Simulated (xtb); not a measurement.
**triplet GeSi2H6, step by step**

Aim: a structure relaxation (triplet GeSi2H6, GFN2-xTB), then the harmonic vibrations (triplet GeSi2H6, GFN2-xTB) of GeH6Si2. 

Program for the calculation: xtb 6.7.1.

6 further runs of the same task are left out: 1 for a known fault of the program, 1 that didn't finish, 4 set aside as unsound or not needed.

## (1) The structure to begin with

GeSi2H6 has 9 atoms, charge 0, and is taken as a triplet. SMILES of the parent species: `[SiH2]1[SiH2][GeH2]1`. Geometry: relaxed at PBE0-D4/def2-TZVP. That shape belongs to the parent species and isn't relaxed for this state. The run starts from this shape.

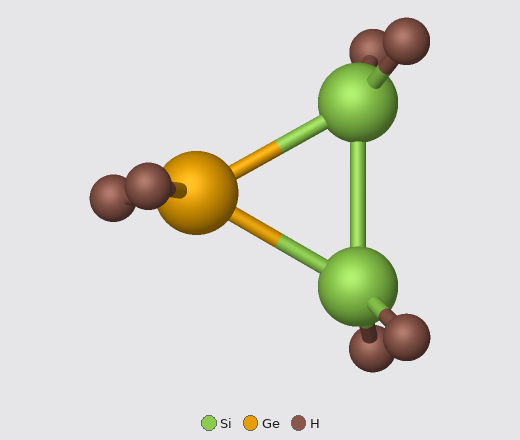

The structure, seen from a chosen angle (silicon green, germanium amber, hydrogen brown).

## (2) A structure relaxation at GFN2-xTB (GBSA toluene, etemp 500 K, reference state bar1M) (run 1)

Contents of input.xyz:

```xyz
9

Si    -1.02350000     0.15970000    -0.87750000
Si     1.06760000     0.83200000    -0.10480000
Ge    -0.04370000    -0.97840000     0.96960000
H     -1.10910000    -0.54990000    -2.17780000
H     -2.19210000     1.03710000    -0.62150000
H      1.17920000     2.12150000     0.62050000
H      2.26210000     0.53040000    -0.93160000
H      0.49230000    -2.39690000     0.75780000
H     -0.63290000    -0.75540000     2.36520000
```

On the command line:

```
$ xtb input.xyz --gfn 2 --etemp 500 --acc 0.3 --gbsa toluene bar1M --chrg 0 --uhf 2 --dipole --opt vtight | tee xtb.out
```

Output:

```text
* xtb version 6.7.1
[...]
      * Solvation model:               GBSA
        Solvent                        toluene
[...]
        Solvent mass                       9.2140E+01 g/mol
[...]
          :  # basis functions                  36          :
[...]
          :  # electrons                        18          :
[...]
          :  Hamiltonian                  GFN2-xTB          :
[...]
          :  net charge                          0          :
          :  unpaired electrons                  2          :
[...]
   *** convergence criteria satisfied after 21 iterations ***
[...]
   *** GEOMETRY OPTIMIZATION CONVERGED AFTER 24 ITERATIONS ***
[...]
   *** convergence criteria satisfied after 3 iterations ***
[...]
         ::                     SUMMARY                     ::
         :::::::::::::::::::::::::::::::::::::::::::::::::::::
         :: total energy              -8.339652107626 Eh    ::
         :: total w/o Gsasa/hb        -8.338318777399 Eh    ::
         :: gradient norm              0.000079783797 Eh/a0 ::
         :: HOMO-LUMO gap              2.341570642646 eV    ::
         ::.................................................::
         :: SCC energy                -8.394397388727 Eh    ::
         :: -> isotropic ES            0.014528941941 Eh    ::
         :: -> anisotropic ES         -0.000908708139 Eh    ::
         :: -> anisotropic XC          0.004557963218 Eh    ::
         :: -> dispersion             -0.006963863038 Eh    ::
         :: -> Gsolv                  -0.002478754481 Eh    ::
         ::    -> Gelec               -0.001145424254 Eh    ::
         ::    -> Gsasa               -0.008888456434 Eh    ::
         ::    -> Ghb                  0.000000000000 Eh    ::
         ::    -> Gshift               0.007555126208 Eh    ::
[...]
        10        1.0000           -0.2806304              -7.6363 (HOMO)
        11                         -0.1945793              -5.2948 (LUMO)
[...]
     #   Z          covCN         q      C6AA      α(0)
     1  14 Si       2.767     0.330   182.197    29.640
     2  14 Si       2.767     0.330   182.198    29.640
     3  32 Ge       3.724    -0.003   172.049    23.548
     4   1 H        0.917    -0.092     5.305     3.603
     5   1 H        0.917    -0.092     5.307     3.603
     6   1 H        0.917    -0.092     5.305     3.603
     7   1 H        0.917    -0.092     5.307     3.603
     8   1 H        0.929    -0.144     7.389     4.251
     9   1 H        0.929    -0.144     7.388     4.250
[...]
molecular dipole:
                 x           y           z       tot (Debye)
 q only:        0.015       0.347      -0.343
   full:        0.017       0.389      -0.385       1.393
molecular quadrupole (traceless):
[...]
          | TOTAL ENERGY               -8.339652107626 Eh   |
          | GRADIENT NORM               0.000079783797 Eh/α |
          | HOMO-LUMO GAP               2.341570642646 eV   |
           -------------------------------------------------
[...]
```

Standard error:

```text
normal termination of xtb
```

It also wrote xtbopt.xyz:

```text
9
 energy: -8.339652107626 gnorm: 0.000079783797 xtb: 6.7.1
Si          -1.93777922184340       -0.50256337930867       -0.83461642985426
Si           1.94780168309826        0.74344930988488        0.59779286391903
Ge          -0.02360389792362       -0.52653185424672        0.52170139646066
H           -1.66797065251203       -0.78371157769776       -2.25093706687773
H           -2.70165136931694        0.75025820815794       -0.76656076715177
H            1.72894988331830        2.16871604666315        0.87795281692477
H            2.76518528560236        0.64923467808472       -0.61908061205274
H            0.44772825806755       -1.98745563853375        0.51329498822150
H           -0.55875996849046       -0.51129579300368        1.96035281041052
```

It took 0.13 s on 1 thread of Intel Xeon 6975P-C (Granite Rapids), shared host.

Steps, from the record of the run:

| step | energy from the first frame kept (eV) |
| --- | --- |
| 0 | 0.0000 |
| 1 | -0.7506 |
| 2 | -1.7813 |
| 3 | -2.4310 |
| 4 | -2.7233 |
| 5 | -2.7396 |
| 6 | -2.6424 |
| 7 | -2.6997 |
| 8 | -2.7428 |
| 9 | -2.7835 |
| 10 | -2.7814 |
| 11 | -2.7899 |
| 12 | -2.7925 |
| 13 | -2.8020 |
| 14 | -2.8168 |
| 15 | -2.8262 |
| 16 | -2.8275 |
| 17 | -2.8279 |
| 18 | -2.8281 |
| 19 | -2.8281 |
| 20 | -2.8281 |
| 21 | -2.8281 |
| 22 | -2.8281 |
| 23 | -2.8281 |

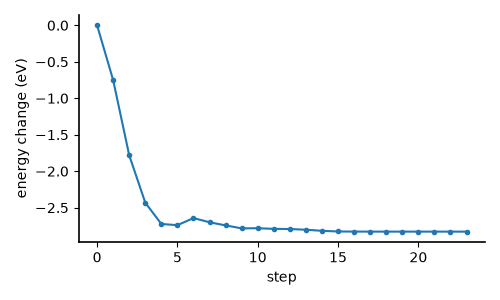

Energy along the run.

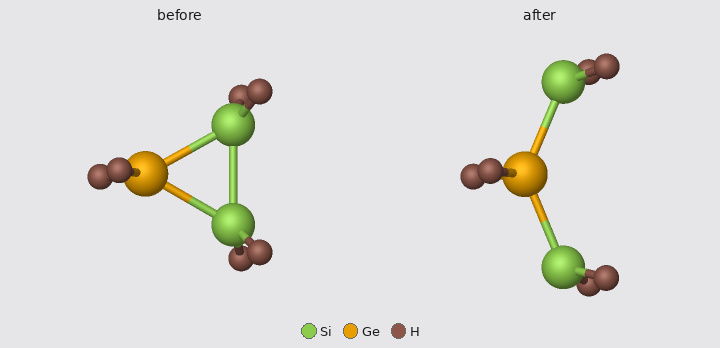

Before and after, at one scale.

After the run. Bond lengths: Si1–Ge3 2.346 Å, Si2–Ge3 2.346 Å, Si1–H4 1.469 Å, Si1–H5 1.469 Å, Si2–H6 1.469 Å, Si2–H7 1.469 Å, Ge3–H8 1.535 Å, Ge3–H9 1.535 Å. Some angles: Si1–Ge3–Si2 134.3°, Si1–Ge3–H8 104.9°, Si1–Ge3–H9 104.9°, Si2–Ge3–H8 104.9°, Si2–Ge3–H9 104.9°, Ge3–Si1–H4 113.9°, Ge3–Si1–H5 114.0°, Ge3–Si2–H6 114.0°, Ge3–Si2–H7 114.0°, H8–Ge3–H9 97.0°.

## (3) Multiplicity 3: vibrational wavenumbers at GFN2-xTB (GBSA toluene, etemp 500 K, reference state bar1M) (run 2)

Contents of .CHRG:

```
0
```

Contents of .UHF:

```
2
```

Contents of detailed.inp:

```
$scc
   temp=500
$hess
   step=0.001
$end
```

Contents of start.xyz:

```xyz
9
GeH6Si2
Si    -1.93778    -0.50256    -0.83462
Si     1.94780     0.74345     0.59779
Ge    -0.02360    -0.52653     0.52170
H     -1.66797    -0.78371    -2.25094
H     -2.70165     0.75026    -0.76656
H      1.72895     2.16872     0.87795
H      2.76518     0.64924    -0.61908
H      0.44773    -1.98746     0.51329
H     -0.55876    -0.51130     1.96035
```

On the command line:

```
$ xtb start.xyz --hess --acc 0.3 -I detailed.inp --dipole --gbsa toluene bar1M --gfn2 | tee xtb.out
```

Output (excerpt; [...] marks lines left out):

```text
* xtb version 6.7.1
[...]
      * Solvation model:               GBSA
        Solvent                        toluene
[...]
        Solvent mass                       9.2140E+01 g/mol
[...]
          :  # basis functions                  36          :
[...]
          :  # electrons                        18          :
[...]
          :  Hamiltonian                  GFN2-xTB          :
[...]
          :  net charge                          0          :
          :  unpaired electrons                  2          :
[...]
   *** convergence criteria satisfied after 13 iterations ***
[...]
         ::                     SUMMARY                     ::
         :::::::::::::::::::::::::::::::::::::::::::::::::::::
         :: total energy              -8.339652106924 Eh    ::
         :: total w/o Gsasa/hb        -8.338318778340 Eh    ::
         :: gradient norm              0.000081736056 Eh/a0 ::
         :: HOMO-LUMO gap              2.341570138706 eV    ::
         ::.................................................::
         :: SCC energy                -8.394397519259 Eh    ::
         :: -> isotropic ES            0.014529093289 Eh    ::
         :: -> anisotropic ES         -0.000908720566 Eh    ::
         :: -> anisotropic XC          0.004557952083 Eh    ::
         :: -> dispersion             -0.006963869138 Eh    ::
         :: -> Gsolv                  -0.002478773688 Eh    ::
         ::    -> Gelec               -0.001145445104 Eh    ::
         ::    -> Gsasa               -0.008888454792 Eh    ::
         ::    -> Ghb                  0.000000000000 Eh    ::
         ::    -> Gshift               0.007555126208 Eh    ::
[...]
        10        1.0000           -0.2806305              -7.6363 (HOMO)
        11                         -0.1945793              -5.2948 (LUMO)
[...]
molecular dipole:
                 x           y           z       tot (Debye)
 q only:        0.015       0.347      -0.343
   full:        0.017       0.389      -0.385       1.393
molecular quadrupole (traceless):
[...]
          | TOTAL ENERGY               -8.339652107520 Eh   |
          | TOTAL ENTHALPY             -8.288867799030 Eh   |
          | TOTAL FREE ENERGY          -8.328459699083 Eh   |
          | GRADIENT NORM               0.000081759877 Eh/α |
[...]
```

Standard error:

```text
normal termination of xtb
```

It took 0.2 s on 1 thread of Intel Xeon 6975P-C (Granite Rapids), shared host.

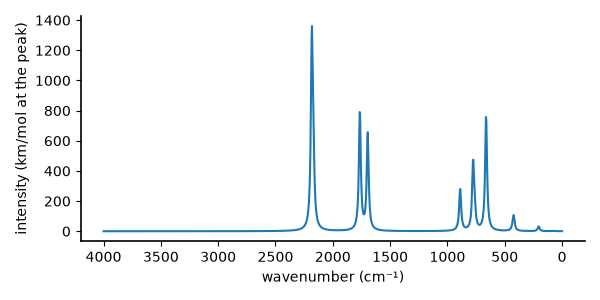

Harmonic infrared spectrum, unscaled, lines broadened by 10 cm⁻¹.

## (4) Summary of results

| quantity | value |
| --- | --- |
| run 1, GFN2-xTB: total energy at the end | -8.33965 Eh |
| run 1, GFN2-xTB: dipole moment | 1.39 D |
| run 1, GFN2-xTB: HOMO energy (partly filled) | -7.64 eV |
| run 1, GFN2-xTB: LUMO energy | -5.29 eV |
| run 1, GFN2-xTB: dispersion energy | -18.28 kJ/mol |
| run 1, GFN2-xTB: solvent term in the energy | -6.5 kJ/mol |
| run 1, GFN2-xTB: mean polarisability (D4 model) | 105.7 bohr³ |
| multiplicity 3: total energy | -8.33965 Eh |
| multiplicity 3: dipole moment | 1.39 D |
| multiplicity 3: HOMO energy (partly filled) | -7.64 eV |
| multiplicity 3: LUMO energy | -5.29 eV |
| multiplicity 3: dispersion energy | -18.28 kJ/mol |
| multiplicity 3: solvent term in the energy | -6.5 kJ/mol |
| multiplicity 3: mean polarisability (D4 model) | 105.7 bohr³ |
| multiplicity 3: lowest harmonic wavenumber | 34i cm⁻¹ (imaginary) |
| multiplicity 3: highest harmonic wavenumber | 2183 cm⁻¹ |

**Reading.** The optimisation (run 1, GFN2-xTB) took 24 steps and changed the energy by -2.828 eV. Bonds broke or formed on the way. Mulliken charges (run 1, GFN2-xTB) run from -0.14 on H8 to +0.33 on Si1. 1 mode is imaginary (lowest 34i cm⁻¹); so small a value may be numerical noise or a very soft motion. Mulliken charges (multiplicity 3) run from -0.14 on H8 to +0.33 on Si1.
